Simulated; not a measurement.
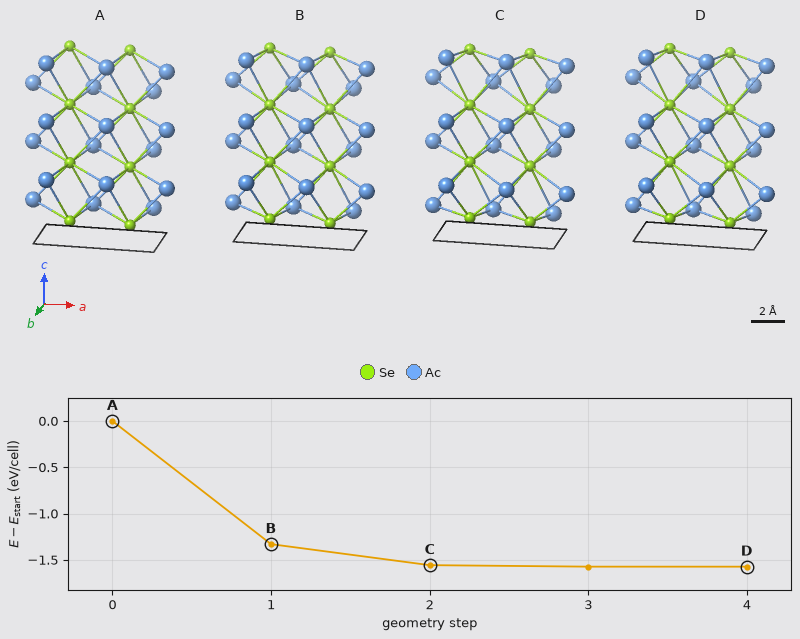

Frames of a relaxation of a slab of composition Ac3Se4 (cut from the Pm-3m phase), marked on the history of the run. Style: ball-and-stick. Shown: the 2 × 1 repeat of the cell, outlined in the plane, without the vacuum, from a free direction.

The slab is the (1 0 0) face of AcSe.

Level of theory: DFT PBE, scalar-relativistic, plane waves, PAW. Settings: plane-wave cutoff 600 eV; k-point mesh 9 × 9 × 1; occupations gaussian; smearing width 0.1 eV; no spin polarisation; dipole correction; atoms relaxed in a fixed cell; force threshold 0.02 eV/Å; at most 60 steps.

Q: What happens along the run?

A: Over 4 geometry steps the energy falls by 1.573 eV per cell of the calculation. The largest force component goes from 2.9 to 0.0074 eV/Å. The largest moves relative to the structure's centre, 0.37 Å, are those of Ac atoms. Largest moves by element: Ac 0.37 Å, Se 0.16 Å. The lattice vectors keep their values. Near-neighbour distances that change, for instance: Ac–Se 3.331 → 3.056 Å, Ac–Se 3.331 → 3.593 Å, Ac–Se 3.331 → 3.301 Å. Bond angles that change, for instance: Ac–Se–Ac 109.5° → 125.8°, Ac–Se–Ac 70.5° → 78.0°. From step 0 to 1: Ac atoms move most (0.19 Å), energy −1.329 eV per cell of the calculation. From step 1 to 2: Ac atoms move most (0.17 Å), energy −0.227 eV per cell of the calculation. From step 2 to 4: Se atoms move most (0.06 Å), energy −16.4 meV per cell of the calculation.

Limits of the set-up: the cell has an odd number of electrons but was run without spin polarisation.

Run time: the PBE relaxation behind this (7 atoms in its input) took 8.2 min on 2 threads of Arm Neoverse N1, with a peak memory of 1.8 GiB. Launch command: `dft run input.yaml --threads 2 --pin off --max-ram 4096MiB --backend cpu --events-out ev --progress --plain --runs-dir out`. The host was shared, and the program was a development build.
